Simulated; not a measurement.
Geometry relaxation of CH2NOSi

- system: CH2NOSi, multiplicity 2, SMILES O=C=N[SiH2]
- method: HF/3-21G, UHF

The geometry comes from this level: PBE0-D4/def2-TZVP. Figures and captions count atoms from 1; the log counts them from 0 in places.

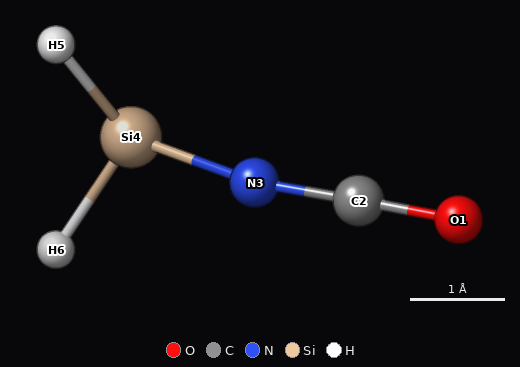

**Figure 1.** The input geometry (ball-and-stick view, seen at a tilt; atoms are numbered from 1 in the order of the input). Bond lengths as drawn: C–N 1.19 Å, C–O 1.16 Å, H–Si 1.49 Å and N–Si 1.71 Å.

## Input file
```yaml
basis:
  gaussian:
    orbitals: 3-21G.json
crystal:
  periodic: [false, false, false]
  atoms:
    - {symbol: O, position_ang: [1.089700, -2.025700, 1.610400]}
    - {symbol: C, position_ang: [0.648500, -1.177800, 0.945400]}
    - {symbol: N, position_ang: [0.216300, -0.284900, 0.279200]}
    - {symbol: Si, position_ang: [-0.683300, 0.591600, -0.875300]}
    - {symbol: H, position_ang: [0.261300, 1.214200, -1.839100]}
    - {symbol: H, position_ang: [-1.490500, 1.618700, -0.166800]}
magnetization:
  spin_polarized: true
  initial_magnetization: 1
hamiltonian:
  xc: hf
relax:
  f_tol: 0.002
output: {orbitals: {seedname: orbitals}}
```

Hardware: 1 thread of Arm Neoverse V1, 24 GiB of memory available, shared host.

Command:
```bash
dft run input.yaml --threads 1 --pin off --max-ram 3480MiB --events-out events.jsonl --progress --plain --runs-dir runs
```

## Output
```
The last accepted step is kept in runs//last_step.txt (removed where the run ends without a failure and the disk answers)
Functional definition: HF
  name "HF"
  exchange = exact_x
  correlation = 0
576 factors; integrals over basis functions are off by at most 2.5e-4 eV
mean field evaluation 1: about -12373.2848 eV, gradient 2.3e1 eV
mean field evaluation 2: about -12373.4583 eV, gradient 2.3e1 eV
mean field evaluation 4: about -12375.7137 eV, gradient 2.1e0 eV
mean field evaluation 8: about -12375.7606 eV, gradient 1.5e-1 eV
mean field evaluation 16: about -12361.4752 eV, gradient 1.7e1 eV
mean field -12375.76129935 eV, -454.8008391589 hartree, gradient 6.7e-5 eV, S^2 0.754467; 0 other end points of the search recorded, 0 dependent functions left out
the calculation of the forces begins
reference -12375.76129935 eV, -454.8008391589 hartree; 19, 18 occupied and 25, 26 virtual orbitals, 576 factors
relax step   1: F+E_penalty+E_count = -12375.76129935 eV  Δ(F+E_penalty+E_count) = +0.000e0 eV  max|allowed force component| = 2.241e0 eV/Å  Δτ_max = 0.0000 Å  (61 SCF iters, accepted)
these checks for a lower state are left out or cut short: starts, cluster_reference, orbital_swaps, neighbouring_geometries, increment
576 factors; integrals over basis functions are off by at most 2.5e-4 eV
mean field evaluation 32: about -12375.8016 eV, gradient 1.7e-5 eV
mean field -12375.80164892 eV, -454.8023219782 hartree, gradient 1.7e-5 eV, S^2 0.754623; 0 other end points of the search recorded, 0 dependent functions left out
the calculation of the forces begins
reference -12375.80164892 eV, -454.8023219782 hartree; 19, 18 occupied and 25, 26 virtual orbitals, 576 factors
relax step   2: F+E_penalty+E_count = -12375.80164892 eV  Δ(F+E_penalty+E_count) = -4.035e-2 eV  max|allowed force component| = 4.929e-1 eV/Å  Δτ_max = 0.0290 Å  (50 SCF iters, accepted)
these checks for a lower state are left out or cut short: starts, cluster_reference, orbital_swaps, neighbouring_geometries, increment
576 factors; integrals over basis functions are off by at most 2.5e-4 eV
mean field -12375.81034524 eV, -454.8026415621 hartree, gradient 1.6e-5 eV, S^2 0.754524; 0 other end points of the search recorded, 0 dependent functions left out
the calculation of the forces begins
reference -12375.81034524 eV, -454.8026415621 hartree; 19, 18 occupied and 25, 26 virtual orbitals, 576 factors
relax step   3: F+E_penalty+E_count = -12375.81034524 eV  Δ(F+E_penalty+E_count) = -8.696e-3 eV  max|allowed force component| = 2.182e-1 eV/Å  Δτ_max = 0.0189 Å  (50 SCF iters, accepted)
these checks for a lower state are left out or cut short: starts, cluster_reference, orbital_swaps, neighbouring_geometries, increment
576 factors; integrals over basis functions are off by at most 2.4e-4 eV
mean field -12375.83027485 eV, -454.8033739616 hartree, gradient 1.4e-5 eV, S^2 0.754303; 0 other end points of the search recorded, 0 dependent functions left out
the calculation of the forces begins
reference -12375.83027485 eV, -454.8033739616 hartree; 19, 18 occupied and 25, 26 virtual orbitals, 576 factors
relax step   4: F+E_penalty+E_count = -12375.83027485 eV  Δ(F+E_penalty+E_count) = -1.993e-2 eV  max|allowed force component| = 2.865e-1 eV/Å  Δτ_max = 0.0971 Å  (48 SCF iters, accepted)
these checks for a lower state are left out or cut short: starts, cluster_reference, orbital_swaps, neighbouring_geometries, increment
576 factors; integrals over basis functions are off by at most 2.4e-4 eV
mean field -12375.83395828 eV, -454.8035093252 hartree, gradient 1.4e-5 eV, S^2 0.754250; 0 other end points of the search recorded, 0 dependent functions left out
the calculation of the forces begins
reference -12375.83395828 eV, -454.8035093252 hartree; 19, 18 occupied and 25, 26 virtual orbitals, 576 factors
relax step   5: F+E_penalty+E_count = -12375.83395828 eV  Δ(F+E_penalty+E_count) = -3.683e-3 eV  max|allowed force component| = 2.805e-1 eV/Å  Δτ_max = 0.0690 Å  (48 SCF iters, accepted)
these checks for a lower state are left out or cut short: starts, cluster_reference, orbital_swaps, neighbouring_geometries, increment
576 factors; integrals over basis functions are off by at most 2.4e-4 eV
mean field evaluation 64: about -12375.8358 eV, gradient 7.7e-3 eV
mean field -12375.83580981 eV, -454.8035773677 hartree, gradient 1.7e-5 eV, S^2 0.754182; 0 other end points of the search recorded, 0 dependent functions left out
the calculation of the forces begins
reference -12375.83580981 eV, -454.8035773677 hartree; 19, 18 occupied and 25, 26 virtual orbitals, 576 factors
relax step   6: F+E_penalty+E_count = -12375.83580981 eV  Δ(F+E_penalty+E_count) = -1.852e-3 eV  max|allowed force component| = 2.304e-2 eV/Å  Δτ_max = 0.0088 Å  (50 SCF iters, accepted)
these checks for a lower state are left out or cut short: starts, cluster_reference, orbital_swaps, neighbouring_geometries, increment
576 factors; integrals over basis functions are off by at most 2.4e-4 eV
mean field -12375.83582608 eV, -454.8035779657 hartree, gradient 1.7e-5 eV, S^2 0.754176; 0 other end points of the search recorded, 0 dependent functions left out
the calculation of the forces begins
reference -12375.83582608 eV, -454.8035779657 hartree; 19, 18 occupied and 25, 26 virtual orbitals, 576 factors
relax step   7: F+E_penalty+E_count = -12375.83582608 eV  Δ(F+E_penalty+E_count) = -1.627e-5 eV  max|allowed force component| = 3.220e-3 eV/Å  Δτ_max = 0.0019 Å  (51 SCF iters, accepted)
these checks for a lower state are left out or cut short: starts, cluster_reference, orbital_swaps, neighbouring_geometries, increment
576 factors; integrals over basis functions are off by at most 2.4e-4 eV
mean field -12375.83582961 eV, -454.8035780952 hartree, gradient 1.7e-5 eV, S^2 0.754180; 0 other end points of the search recorded, 0 dependent functions left out
the calculation of the forces begins
reference -12375.83582961 eV, -454.8035780952 hartree; 19, 18 occupied and 25, 26 virtual orbitals, 576 factors
relax step   8: F+E_penalty+E_count = -12375.83582961 eV  Δ(F+E_penalty+E_count) = -3.523e-6 eV  max|allowed force component| = 1.827e-3 eV/Å  Δτ_max = 0.0007 Å  (51 SCF iters, accepted)
576 factors; integrals over basis functions are off by at most 2.4e-4 eV
mean field evaluation 96: about -12373.3617 eV, gradient 2.3e1 eV
```

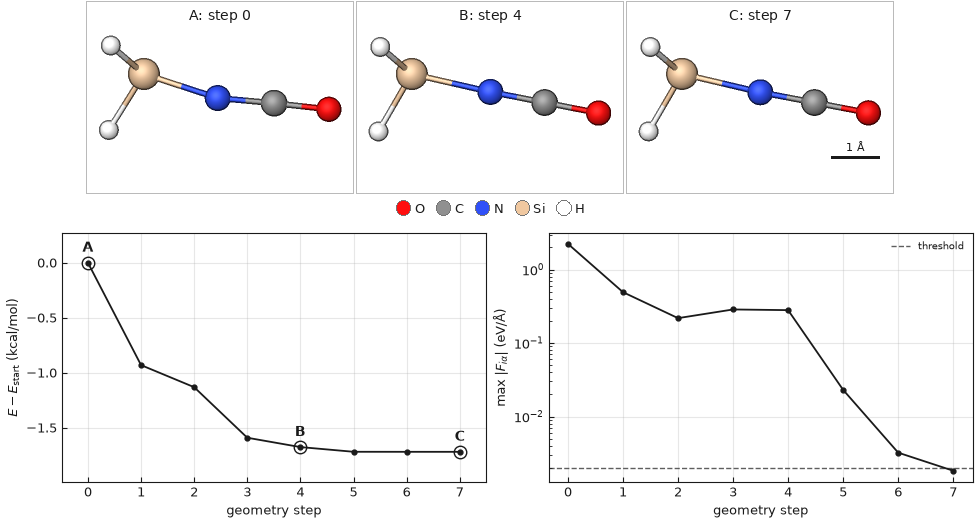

**Figure 2.** Frames of the relaxation (ball-and-stick view, seen at a tilt) above the curves, on which the letters mark them (the first geometry is step 0 here and step 1 in the log).

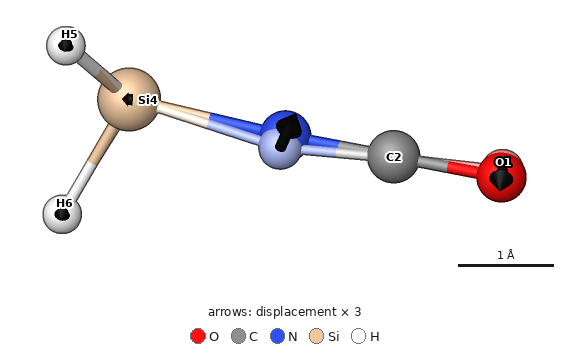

**Figure 3.** Start (faint) and end (solid) with the displacements as black arrows, magnified 3 times (ball-and-stick view, seen at a tilt). The two geometries are laid on each other by the best rigid fit. After 7 geometry steps the energy has fallen by 1.72 kcal/mol. Largest force component: 2.2 eV/Å at the start, 0.0018 eV/Å at the end. N3 moves most after the best rigid fit: 0.18 Å. By element the largest moves are N 0.18 Å, O 0.11 Å, H 0.04 Å, Si 0.04 Å, C 0.02 Å. Distances before and after: N3–Si4 1.706 → 1.730 Å, C2–N3 1.195 → 1.176 Å, O1–C2 1.164 → 1.173 Å. Among the angles that change: C2–N3–Si4 162.2° → 176.4°. (Atoms are counted from 1 in the order of the input.)

```
mean field -12375.83582961 eV, -454.8035780952 hartree, gradient 1.7e-5 eV, S^2 0.754180; 1 other end points of the search recorded, 0 dependent functions left out
the calculation of the forces begins
reference -12375.83582961 eV, -454.8035780952 hartree; 19, 18 occupied and 25, 26 virtual orbitals, 576 factors
Total energy: -12375.83582961 eV, -454.8035780952 hartree
Atom 0 at     1.154071    -1.957147     1.663930 Å, force    -0.000176     0.000027    -0.000056 eV/Å
Atom 1 at     0.638175    -1.193969     0.938482 Å, force     0.001549    -0.000349    -0.000360 eV/Å
Atom 2 at     0.122609    -0.426363     0.212072 Å, force    -0.001827     0.000437     0.000533 eV/Å
Atom 3 at    -0.695190     0.621736    -0.895600 Å, force     0.000251     0.000410    -0.000105 eV/Å
Atom 4 at     0.285141     1.244968    -1.818153 Å, force     0.000061    -0.000347     0.000317 eV/Å
Atom 5 at    -1.462807     1.646875    -0.146931 Å, force     0.000142    -0.000179    -0.000329 eV/Å
Dipole moment:    -0.314687     0.327648    -0.408323 e Å
```

## Trajectory as extended XYZ (Å, eV, eV/Å), 8 frames, from step=1 to step=8
```
6
Properties=species:S:1:pos:R:3:forces:R:3 step=1 energy=-12375.76130
O     1.0897   -2.0257    1.6104    0.2001  -0.4038   0.3063
C     0.6485   -1.1778    0.9454   -0.6591   1.8644  -1.1351
N     0.2163   -0.2849    0.2792    0.8632  -2.2410   1.4394
Si   -0.6833    0.5916   -0.8753   -0.2404   0.7691  -0.4383
H     0.2613    1.2142   -1.8391   -0.1135   0.0126  -0.0558
H    -1.4905    1.6187   -0.1668   -0.0502  -0.0012  -0.1165
6
Properties=species:S:1:pos:R:3:forces:R:3 step=2 energy=-12375.80165
O     1.0954   -2.0379    1.6193    0.0655  -0.1818   0.1122
C     0.6512   -1.1876    0.9506    0.0749   0.3954  -0.0148
N     0.2236   -0.3082    0.2924   -0.0191  -0.4929   0.0960
Si   -0.6664    0.6108   -0.8623   -0.1842   0.3146  -0.2682
H     0.2456    1.2271   -1.8599   -0.0063  -0.0091   0.0734
H    -1.5074    1.6319   -0.1864    0.0690  -0.0263   0.0014
6
Properties=species:S:1:pos:R:3:forces:R:3 step=3 energy=-12375.81034
O     1.1046   -2.0335    1.6280   -0.0225  -0.0080  -0.0217
C     0.6512   -1.1905    0.9512    0.2104   0.0660   0.2059
N     0.2145   -0.3236    0.2864   -0.2182  -0.1672  -0.1905
Si   -0.6742    0.6114   -0.8705   -0.0162   0.1482  -0.0520
H     0.2454    1.2346   -1.8536    0.0223  -0.0192   0.0299
H    -1.4996    1.6375   -0.1877    0.0242  -0.0198   0.0283
6
Properties=species:S:1:pos:R:3:forces:R:3 step=4 energy=-12375.83028
O     1.1330   -1.9826    1.6489   -0.0306   0.0616  -0.0465
C     0.6416   -1.1863    0.9406    0.2203  -0.2410   0.2865
N     0.1561   -0.3830    0.2366   -0.1755   0.0306  -0.1957
Si   -0.6931    0.6134   -0.8922    0.0339   0.0778   0.0169
H     0.2728    1.2378   -1.8240    0.0178   0.0226  -0.0666
H    -1.4684    1.6368   -0.1562   -0.0660   0.0483   0.0054
6
Properties=species:S:1:pos:R:3:forces:R:3 step=5 energy=-12375.83396
O     1.1580   -1.9580    1.6704   -0.1086   0.1665  -0.1567
C     0.6396   -1.1974    0.9404   -0.1312   0.1575  -0.1776
N     0.1191   -0.4332    0.2071    0.2016  -0.2373   0.2805
Si   -0.6949    0.6273   -0.8964    0.0134  -0.0955   0.0276
H     0.2851    1.2477   -1.8211    0.0061   0.0060   0.0173
H    -1.4649    1.6497   -0.1465    0.0188   0.0027   0.0088
6
Properties=species:S:1:pos:R:3:forces:R:3 step=6 energy=-12375.83581
O     1.1538   -1.9568    1.6642   -0.0050   0.0089  -0.0074
C     0.6381   -1.1937    0.9383    0.0057  -0.0105   0.0056
N     0.1227   -0.4264    0.2114   -0.0078   0.0092  -0.0056
Si   -0.6953    0.6227   -0.8959    0.0069  -0.0230   0.0097
H     0.2858    1.2442   -1.8184    0.0002   0.0074  -0.0012
H    -1.4631    1.6461   -0.1457    0.0001   0.0081  -0.0011
6
Properties=species:S:1:pos:R:3:forces:R:3 step=7 energy=-12375.83583
O     1.1541   -1.9570    1.6642   -0.0001   0.0000   0.0002
C     0.6382   -1.1941    0.9385   -0.0002   0.0017  -0.0032
N     0.1226   -0.4267    0.2118   -0.0002  -0.0019   0.0032
Si   -0.6953    0.6214   -0.8957    0.0012   0.0032   0.0002
H     0.2847    1.2455   -1.8178    0.0022  -0.0022  -0.0022
H    -1.4622    1.6470   -0.1472   -0.0030  -0.0007   0.0019
6
Properties=species:S:1:pos:R:3:forces:R:3 step=8 energy=-12375.83583
O     1.1541   -1.9571    1.6639   -0.0002   0.0000  -0.0001
C     0.6382   -1.1940    0.9385    0.0015  -0.0003  -0.0004
N     0.1226   -0.4264    0.2121   -0.0018   0.0004   0.0005
Si   -0.6952    0.6217   -0.8956    0.0003   0.0004  -0.0001
H     0.2851    1.2450   -1.8182    0.0001  -0.0003   0.0003
H    -1.4628    1.6469   -0.1469    0.0001  -0.0002  -0.0003
```

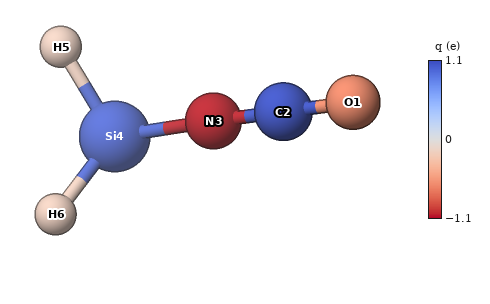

**Figure 4.** Mulliken charges, as the colour of each atom (ball-and-stick view, seen at a tilt; atoms are numbered from 1 in the order of the input). By element: O −0.59, C +1.03, N −1.03, Si +0.97 and H −0.19 e.

## Key numbers

```tsv
quantity	value
outcome	converged
total energy	−454.803578 hartree
basis functions	44
largest force	0.002 eV/Å
⟨S²⟩	0.754
SCF solution under orbital rotations	stable
HOMO (either spin)	−9.06 eV
LUMO (either spin)	0.76 eV
dipole moment	2.93 D
wall time	8.4 s
peak memory	0.11 GiB
```
